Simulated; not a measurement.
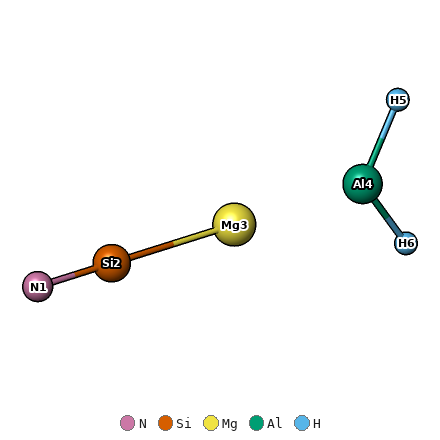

The system is AlH₂MgNSi (SMILES N#[Si][Mg][AlH2]) with the probe H2; the picture shows it without the atoms that are moved over the map. 
- The probe is moved over a plane parallel to the molecule's main plane, 3.70 Å above it.
- The first coordinate is: x of the probe's H atom; the second: y of the probe's H atom.
- Nothing is relaxed (molecule and probe rigid, the probe upright with H nearest the plane).
- The grid has 15 × 7 points.
- All energies are given in kJ/mol relative to molecule and probe far apart, each relaxed in its own basis (no counterpoise correction).
- Method: RKS B3LYP-D4/def2-SVPD.

Range: x of the probe's H atom from −5.53 to 5.53 Å; y of the probe's H atom from −2.37 to 2.37 Å.

Question: What landscape does the calculation give?

Answer: The lowest grid point is at x of the probe's H atom = −3.16 Å, y of the probe's H atom = 0.00 Å, −2.79 kJ/mol from molecule and probe far apart, each relaxed in its own basis (no counterpoise correction). A higher local minimum lies near x of the probe's H atom = 3.95 Å, y of the probe's H atom = −0.79 Å (1.03 kJ/mol above the lowest at that grid point). The highest grid point, x of the probe's H atom = 5.53 Å, y of the probe's H atom = 2.37 Å, lies 2.52 kJ/mol above the lowest. On the interpolated surface the easiest way out of the lowest well to the well at about x of the probe's H atom = 3.97 Å, y of the probe's H atom = −0.50 Å passes a barrier of about 2.1 kJ/mol. Fitted over the points near the minimum, the curvatures are about 0.0071 and 0.0092 eV/Å² along the soft and the stiff direction.

```
y of the probe's H atom ↓, x of the probe's H atom →  −5.53  −4.74  −3.95  −3.16  −2.37  −1.58  −0.79   0.00   0.79   1.58   2.37   3.16   3.95   4.74   5.53
                                                2.37  −0.59  −0.93  −1.20  −1.27  −1.19  −1.03  −0.80  −0.59  −0.49  −0.50  −0.58  −0.58  −0.48  −0.36  −0.27
                                                1.58  −0.91  −1.46  −1.86  −1.93  −1.77  −1.49  −1.14  −0.81  −0.65  −0.70  −0.89  −0.98  −0.88  −0.72  −0.54
                                                0.79  −1.20  −1.93  −2.45  −2.54  −2.31  −1.91  −1.44  −0.98  −0.74  −0.86  −1.17  −1.38  −1.38  −1.23  −0.95
                                                0.00  −1.32  −2.12  −2.70  −2.79  −2.53  −2.08  −1.55  −1.05  −0.76  −0.91  −1.32  −1.64  −1.73  −1.60  −1.32
                                               −0.79  −1.20  −1.93  −2.46  −2.55  −2.31  −1.91  −1.42  −0.97  −0.73  −0.85  −1.26  −1.65  −1.77  −1.73  −1.58
                                               −1.58  −0.92  −1.47  −1.87  −1.94  −1.77  −1.48  −1.12  −0.79  −0.63  −0.68  −0.97  −1.32  −1.51  −1.64  −1.52
                                               −2.37  −0.59  −0.94  −1.21  −1.28  −1.19  −1.02  −0.78  −0.57  −0.46  −0.47  −0.61  −0.81  −0.98  −1.07  −0.93
```

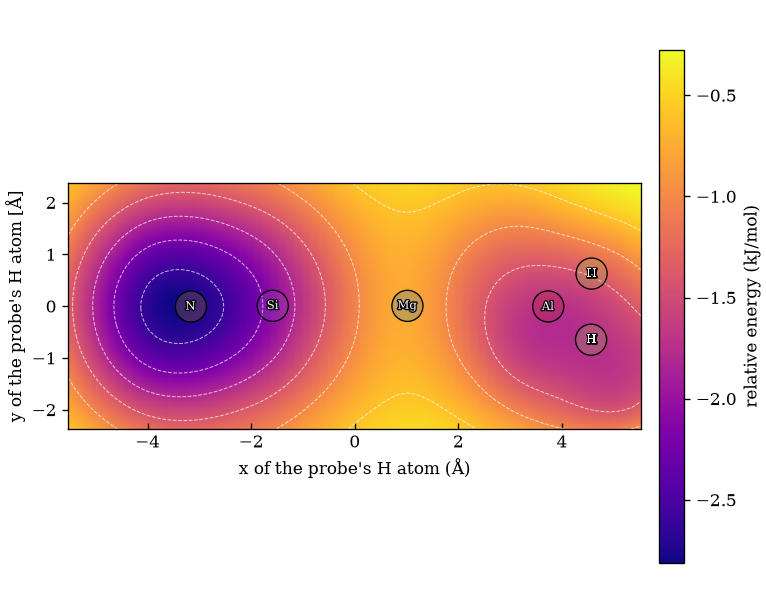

Drawn: a smooth colour map with a few white contour lines, labelled circles for the molecule's atoms, projected on the plane. Between grid points the surface is interpolated.

Each point was launched as `dft run input.yaml --threads 1 --pin off --max-ram 2560MiB --backend cpu --events-out ev --progress --plain --runs-dir out`. Time for the 105 points that were run: 11 min on 1 thread of Arm Neoverse V1, with other jobs on the host.
